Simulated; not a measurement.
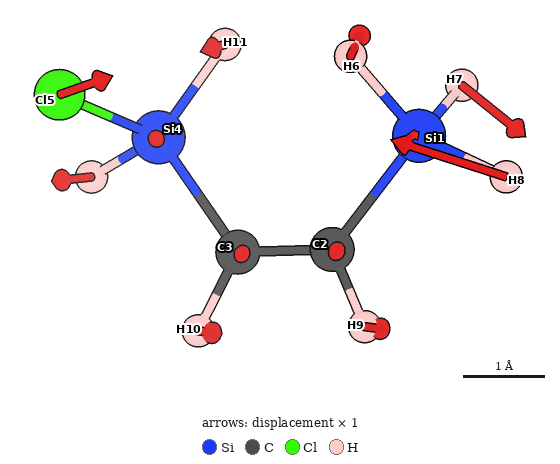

This is a relaxation of C2H7ClSi2 (coarse preliminary run). The starting structure is drawn; red arrows show the displacements, at their true length. The two geometries are superimposed by the best rigid fit.

The picture is a ball-and-stick view, seen at a tilt.

The start comes from a force field.

Level of theory: RKS PBE-D4/def2-SVP. Settings: force threshold 0.03 eV/Å; at most 200 steps.

### Atoms of which element are displaced furthest, and by how much?

Hydrogen: up to 1.66 Å, against 0.90 Å for chlorine.

### What did the optimiser do to the structure, and how much energy did it gain?

Over 29 geometry steps the energy falls by 23.9 kJ/mol. Largest force component: 0.96 eV/Å at the start, 0.027 eV/Å at the end. The forces were under the threshold at step 8 (counted from 0), but the run went on from there. The atom that moves furthest after the best rigid fit is an H atom (1.66 Å). By element the largest moves are H 1.66 Å, Cl 0.90 Å, C 0.32 Å, Si 0.26 Å. Near-neighbour distances that change, for instance: H–Si 1.453 → 1.502 Å, Cl–Si 2.060 → 2.095 Å, H–Si 1.474 → 1.507 Å, C–Si 1.870 → 1.890 Å. Bond angles that change, for instance: C–Si–Cl 102.6° → 109.6°, H–Si–H 115.4° → 109.8°, Si–C–H 110.1° → 115.5°. Among other motions, groups turn about C–Si by about 75°, C–Si by about 35°.

Time and hardware: a run of the calculation behind this (12 atoms in its input) took 34 s of wall time on 4 threads of Arm Neoverse V2. Command: `dft run in.yaml --threads 4 --pin off --events-out ev --progress --plain --max-ram 10444MiB`. The host was shared with other jobs. The program was a development build.
